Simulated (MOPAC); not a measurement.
# CH2BCl2F (SMILES FB(Cl)CCl) at PM6-D3H4

Aim: the adiabatic ionisation energy of CH2BCl2F at PM6-D3H4, from 2 runs. 

The calculation is run with MOPAC 23.2.5.

12 further runs of the same task are left out: 1 that didn't finish, 11 set aside as unsound or not needed.

## 1. Starting point

CH2BCl2F has 7 atoms, charge 0, and is taken as a singlet. SMILES: `FB(Cl)CCl`. All atoms were displaced at random from a relaxed shape. The run starts from this shape.

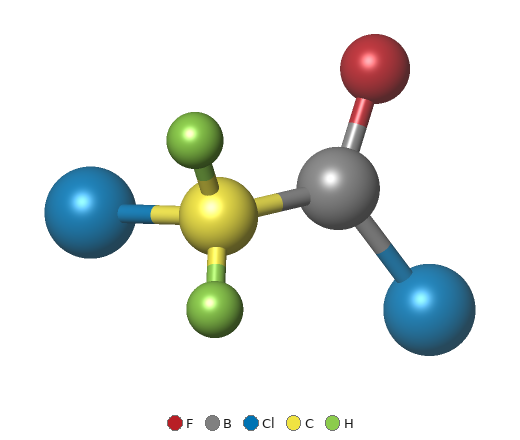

Viewed from a chosen angle; fluorine red, boron grey, chlorine blue, carbon yellow, hydrogen green.

## 2. A geometry optimisation at PM6-D3H4

mol.mop reads:

```
GRADIENTS CYCLES=300 GNORM=0.01 DISP BONDS EF PM6-D3H4 AUX(PRECISION=6) T=10M THREADS=1
PM6-D3H4 optimise

F      1.453100 1    -0.766169 1     1.040050 1
B      0.357719 1    -0.741733 1     0.279833 1
Cl    -0.245814 1    -2.247039 1    -0.332845 1
C     -0.359677 1     0.596058 1    -0.020159 1
Cl     0.495296 1     1.208553 1    -1.502675 1
H     -0.201383 1     1.383879 1     0.763357 1
H     -1.422924 1     0.531654 1    -0.266524 1
```

Started as:

```console
mopac mol.mop
```

mol.out:

```text
MOPAC v23.2.5
PM6-D3H4 CALCULATION RESULTS
[...]
 *  GNORM      - EXIT WHEN GRADIENT NORM DROPS BELOW 0.010
[...]
           Empirical Formula: C H2 F B Cl2  =     7 atoms
      MOLECULAR POINT GROUP   :   C1
[...]
 CYCLE:     1 TIME:   0.008 TIME LEFT: 10.00M  GRAD.:    48.117 HEAT: -133.6824
[...]
 CYCLE:    67 TIME:   0.000 TIME LEFT: 10.00M  GRAD.:     0.062 HEAT: -136.5337
[...]
     SCF FIELD WAS ACHIEVED
[...]
                              SUM =       -136.53370 KCAL/MOL = FINAL HEAT OF FORMATION
          TOTAL ENERGY            =      -1188.32228 EV
          ELECTRONIC ENERGY       =      -3075.03798 EV
          CORE-CORE REPULSION     =       1886.71570 EV
          COSMO AREA              =        122.78 SQUARE ANGSTROMS
          COSMO VOLUME            =        110.78 CUBIC ANGSTROMS
          GRADIENT NORM           =          0.06206          =       0.02346 PER ATOM
          IONIZATION POTENTIAL    =         10.649953 EV
          HOMO LUMO ENERGIES (EV) =        -10.650 -0.301
          NO. OF FILLED LEVELS    =         15
          MOLECULAR WEIGHT        =        114.7412         POINT GROUP:  Cs
[...]
                             CARTESIAN COORDINATES
   1    F        1.676383302    -0.799937921     0.213594452
   2    B        0.371398988    -0.848597181     0.011081457
   3   Cl       -0.488439531    -2.333202032     0.408621712
   4    C       -0.434108667     0.369156325    -0.571007845
   5   Cl        0.692710790     1.703051543    -0.854512963
   6    H       -1.206755266     0.693872408     0.160805413
   7    H       -0.906676989     0.079747590    -1.535807540
           Empirical Formula: C H2 F B Cl2  =     7 atoms
      MOLECULAR POINT GROUP   :   Cs
[...]
              NET ATOMIC CHARGES AND DIPOLE CONTRIBUTIONS
  ATOM NO.   TYPE          CHARGE      No. of ELECS.   s-Pop       p-Pop       d-Pop
    1          F          -0.234676        7.2347     1.94806     5.28662
    2          B           0.552945        2.4471     0.97514     1.47191
    3         Cl          -0.196901        7.1969     1.99248     5.20140     0.00302
    4          C          -0.389138        4.3891     1.13581     3.25333
    5         Cl          -0.109196        7.1092     1.99016     5.11260     0.00643
    6          H           0.188497        0.8115     0.81150
    7          H           0.188469        0.8115     0.81153
 DIPOLE           X         Y         Z       TOTAL
 POINT-CHG.    -1.907    -0.028    -0.327     1.935
 HYBRID         0.213     0.055     0.016     0.221
 SUM           -1.694     0.027    -0.311     1.722
[...]
 * JOB ENDED NORMALLY *
[...]
```

Wall time 0.26 s (1 thread of Arm Neoverse V1, shared host).

Steps, from the record of the run:

| step | energy from the first frame kept (eV) | largest force (eV/Å) |
| --- | --- | --- |
| 0 | 0.0000 | 1.6630 |
| 3 | -0.0423 | 0.5225 |
| 6 | -0.0499 | 0.1073 |
| 9 | -0.0509 | 0.0492 |
| 12 | -0.0542 | 0.1047 |
| 15 | -0.0584 | 0.1349 |
| 18 | -0.0741 | 0.2481 |
| 21 | -0.0926 | 0.1493 |
| 24 | -0.0963 | 0.1122 |
| 27 | -0.1027 | 0.1684 |
| 30 | -0.1092 | 0.1673 |
| 33 | -0.1163 | 0.0565 |
| 36 | -0.1191 | 0.0834 |
| 39 | -0.1218 | 0.0344 |
| 42 | -0.1230 | 0.0476 |
| 45 | -0.1236 | 0.0160 |
| 48 | -0.1236 | 0.0083 |
| 51 | -0.1236 | 0.0082 |
| 54 | -0.1236 | 0.0019 |
| 57 | -0.1235 | 0.0555 |
| 60 | -0.1236 | 0.0022 |
| 63 | -0.1236 | 0.0077 |
| 66 | -0.1236 | 0.0017 |

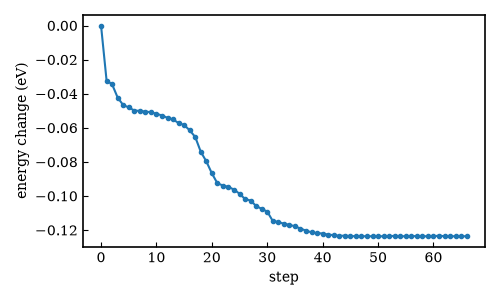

Energy along the run.

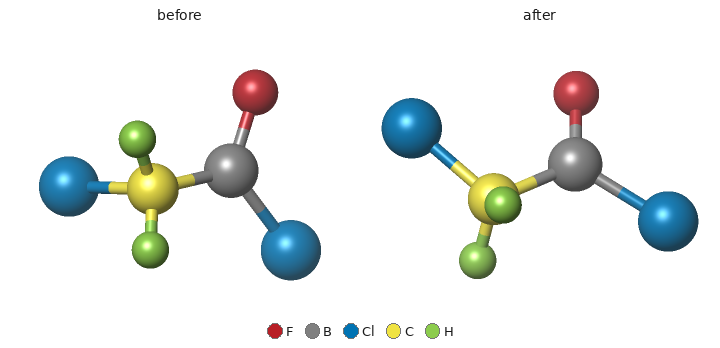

Before and after, at one scale.

After the run. Bond lengths: F1–B2 1.322 Å, B2–Cl3 1.761 Å, B2–C4 1.572 Å, C4–Cl5 1.769 Å, C4–H6 1.113 Å, C4–H7 1.113 Å. Angles: F1–B2–Cl3 118.6°, F1–B2–C4 122.3°, Cl3–B2–C4 119.1°, B2–C4–Cl5 108.5°, B2–C4–H6 109.8°, B2–C4–H7 109.7°, Cl5–C4–H6 109.1°, Cl5–C4–H7 109.1°, H6–C4–H7 110.6°.

## 3. The doublet cation: a geometry optimisation at PM6-D3H4

input.mop reads:

```
PM6-D3H4 DISP CHARGE=1 CYCLES=300 GNORM=0.05 AUX(PRECISION=9) THREADS=1
CH2BCl2F optimise

F      1.676383 +1    -0.799938 +1     0.213594 +1
B      0.371399 +1    -0.848597 +1     0.011081 +1
Cl    -0.488440 +1    -2.333202 +1     0.408622 +1
C     -0.434109 +1     0.369156 +1    -0.571008 +1
Cl     0.692711 +1     1.703052 +1    -0.854513 +1
H     -1.206755 +1     0.693872 +1     0.160805 +1
H     -0.906677 +1     0.079748 +1    -1.535808 +1
```

Started as:

```console
mopac input.mop
```

input.out:

```text
MOPAC v23.2.5
PM6-D3H4 CALCULATION RESULTS
[...]
 *  GNORM      - EXIT WHEN GRADIENT NORM DROPS BELOW 0.050
[...]
           Empirical Formula: C H2 F B Cl2  =     7 atoms
      MOLECULAR POINT GROUP   :   Cs
[...]
 CYCLE:     1 TIME:   0.016 TIME LEFT:  2.00D  GRAD.:   109.951 HEAT:  103.1773
[...]
 CYCLE:    21 TIME:   0.000 TIME LEFT:  2.00D  GRAD.:     0.048 HEAT:  95.04521
[...]
     SCF FIELD WAS ACHIEVED
[...]
                              SUM =         95.04520 KCAL/MOL = FINAL HEAT OF FORMATION
          TOTAL ENERGY            =      -1178.27082 EV
          ELECTRONIC ENERGY       =      -3085.53741 EV
          CORE-CORE REPULSION     =       1907.26660 EV
          COSMO AREA              =        121.88 SQUARE ANGSTROMS
          COSMO VOLUME            =        109.89 CUBIC ANGSTROMS
          GRADIENT NORM           =          0.04844          =       0.01831 PER ATOM
          IONIZATION POTENTIAL    =         16.105721 EV
          ALPHA SOMO LUMO (EV)    =        -16.106 -5.598
          BETA  SOMO LUMO (EV)    =        -16.250 -9.190
          NO. OF ALPHA ELECTRONS  =         15
          NO. OF BETA  ELECTRONS  =         14
          MOLECULAR WEIGHT        =        114.7412         POINT GROUP:  Cs
[...]
                             CARTESIAN COORDINATES
   1    F        1.698623030    -0.730189746     0.206277057
   2    B        0.416143577    -0.928498846     0.052321715
   3   Cl       -0.534033185    -2.285994680     0.372966187
   4    C       -0.395817772     0.420829380    -0.574524242
   5   Cl        0.658562143     1.650772227    -0.855169540
   6    H       -1.147383092     0.610152854     0.245928845
   7    H       -0.868387675    -0.025974266    -1.496723831
           Empirical Formula: C H2 F B Cl2  =     7 atoms
      MOLECULAR POINT GROUP   :   Cs
[...]
              NET ATOMIC CHARGES AND DIPOLE CONTRIBUTIONS
  ATOM NO.   TYPE          CHARGE      No. of ELECS.   s-Pop       p-Pop       d-Pop
    1          F          -0.202212        7.2022     1.94736     5.25485
    2          B           0.662019        2.3380     0.93646     1.40152
    3         Cl           0.052656        6.9473     1.99250     4.95125     0.00360
    4          C          -0.629100        4.6291     1.17465     3.45445
    5         Cl           0.584665        6.4153     1.98382     4.42240     0.00912
    6          H           0.265994        0.7340     0.73401
    7          H           0.265977        0.7340     0.73402
 DIPOLE           X         Y         Z       TOTAL
 POINT-CHG.    -1.431     2.997    -1.334     3.579
 HYBRID        -0.042     0.427    -0.158     0.458
 SUM           -1.474     3.424    -1.491     4.015
[...]
                    (S**2)  =    0.752779
[...]
 * JOB ENDED NORMALLY *
[...]
```

It took 0.14 s on 1 thread of Arm Neoverse V1, shared host.

Steps, from the record of the run:

```csv
step,energy from the first frame kept (eV),largest force (eV/Å)
0,0.0000,3.0925
1,-0.1794,2.1496
2,-0.2784,1.3929
3,-0.3098,0.6907
4,-0.3257,0.5372
5,-0.3331,0.3000
6,-0.3394,0.1589
7,-0.3441,0.1993
8,-0.3464,0.2007
9,-0.3490,0.1502
10,-0.3519,0.0879
11,-0.3523,0.0575
12,-0.3524,0.0203
13,-0.3525,0.0254
14,-0.3526,0.0224
15,-0.3526,0.0131
16,-0.3526,0.0149
17,-0.3526,0.0100
18,-0.3526,0.0034
19,-0.3526,0.0016
20,-0.3526,0.0014
```

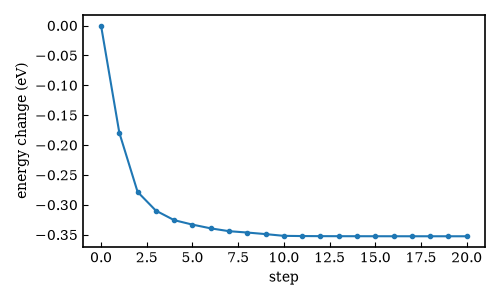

Energy along the run.

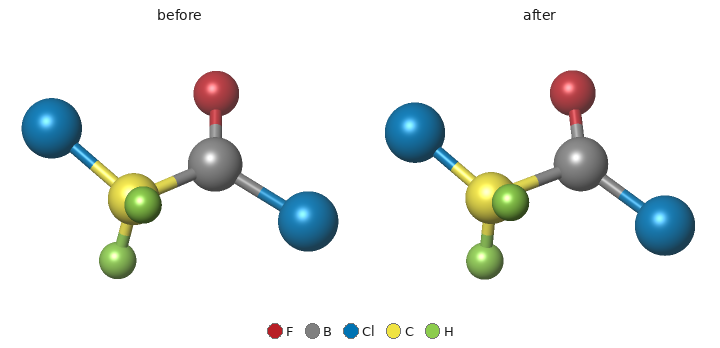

Before and after, at one scale.

After the run. Bond lengths: F1–B2 1.307 Å, B2–Cl3 1.688 Å, B2–C4 1.695 Å, C4–Cl5 1.644 Å, C4–H6 1.129 Å, C4–H7 1.128 Å. Angles: F1–B2–Cl3 130.7°, F1–B2–C4 113.1°, Cl3–B2–C4 116.2°, B2–C4–Cl5 110.6°, B2–C4–H6 100.6°, B2–C4–H7 100.8°, Cl5–C4–H6 115.2°, Cl5–C4–H7 115.2°, H6–C4–H7 112.4°.

## 4. Results

At PM6-D3H4:

| quantity | value |
| --- | --- |
| run 1, PM6-D3H4: total energy at the end | -43.67004 Eh |
| run 1, PM6-D3H4: dipole moment | 1.72 D |
| run 1, PM6-D3H4: HOMO energy | -10.65 eV |
| run 1, PM6-D3H4: LUMO energy | -0.30 eV |
| run 1, PM6-D3H4: HOMO–LUMO gap | 10.35 eV |
| run 1, PM6-D3H4: dispersion energy | -1.82 kJ/mol |
| run 1, PM6-D3H4: heat of formation | -136.5 kcal/mol |
| doublet cation: total energy at the end | -43.30065 Eh |
| doublet cation: HOMO energy (over α and β) | -16.11 eV |
| doublet cation: LUMO energy (over α and β) | -9.19 eV |
| doublet cation: dispersion energy | -1.60 kJ/mol |
| doublet cation: heat of formation | 95.0 kcal/mol |
| doublet cation: ⟨S²⟩ | 0.753 |
| adiabatic ionisation energy (to the doublet cation, no zero-point term) | 10.042 eV |

What this shows: The adiabatic ionisation energy (to the doublet cation, no zero-point term) is 10.04 eV (232 kcal/mol). The optimisation (run 1, PM6-D3H4) took 66 steps and changed the energy by -0.124 eV. The optimisation (doublet cation) took 20 steps and changed the energy by -0.353 eV.
